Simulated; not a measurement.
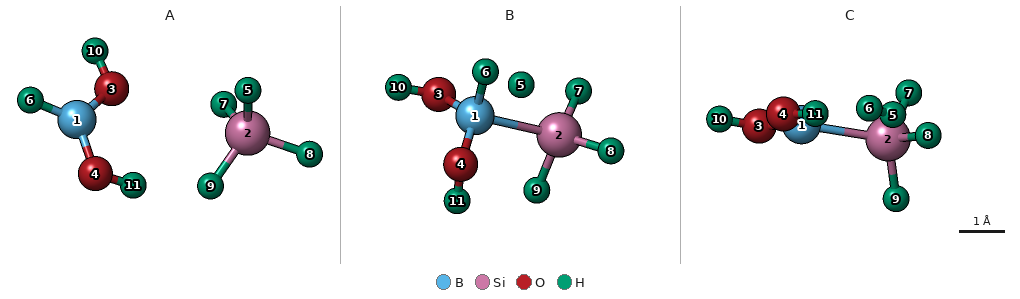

Three geometries of BSiH7O2: a saddle point and the two minima that it joins, in shuffled order. The picture is a ball-and-stick view, seen at a tilt. Sticks join atoms that are closer than about 1.2 times the sum of their covalent radii (a little more with hydrogen).

Stationary points at PBE0-D4/def2-TZVP, single-point energies with CAM-B3LYP-D4, SPW92 (LDA), r2SCAN-D4, B3LYP-D4, B2PLYP, PBE0-D4 (def2-TZVPP where no basis is named). The energies are electronic, without zero-point or thermal terms, and both ends are the minima reached downhill from the saddle, with any fragments still in contact.

> Identify the saddle point and describe the reaction.

Frame B is the saddle point. Counted by bonded pieces, C holds H₂ + SiBH₅O₂ and A holds BH₃O₂ + SiH₄. From C over the saddle to A, bonds form: B1–H6 (4.05 → 1.35 → 1.20 Å), Si2–H5 (3.81 → 1.95 → 1.48 Å). Bonds break: B1–Si2 (2.04 → 2.19 → 4.10 Å), H5–H6 (0.75 → 1.03 → 4.93 Å). The saddle has one imaginary mode, 1058i cm⁻¹. With CAM-B3LYP-D4 the barrier is 199.3 kJ/mol from C and 254.0 kJ/mol from A, and A lies 54.8 kJ/mol below C.

```tsv
level	barrier from C (kJ/mol)	barrier from A (kJ/mol)	A less C (kJ/mol)
CAM-B3LYP-D4	199.3	254.0	−54.8
SPW92 (LDA)	130.1	168.7	−38.7
r2SCAN-D4	175.5	220.1	−44.7
B3LYP-D4	195.6	245.8	−50.1
B2PLYP	202.1	255.3	−53.3
PBE0-D4	175.2	218.2	−43.0
```

Time and hardware: 21 timed runs behind this (inputs of 11 atoms) took 0.85 to 80 s of wall time each (median 2 s), on 4 threads of Arm Neoverse V2. Among them: B3LYP-D4/def2-TZVPP (3 runs), 1.5 to 1.8 s each; PBE0-D4/def2-TZVPP (3 runs), 1.8 to 1.9 s each; r2SCAN-D4/def2-TZVPP (3 runs), 2.5 to 3 s each; PBE0-D4/def2-TZVP vibrational analysis (3 runs), 75 to 80 s each. This isn't a like-for-like benchmark. The hosts were shared, and the program was a development build.
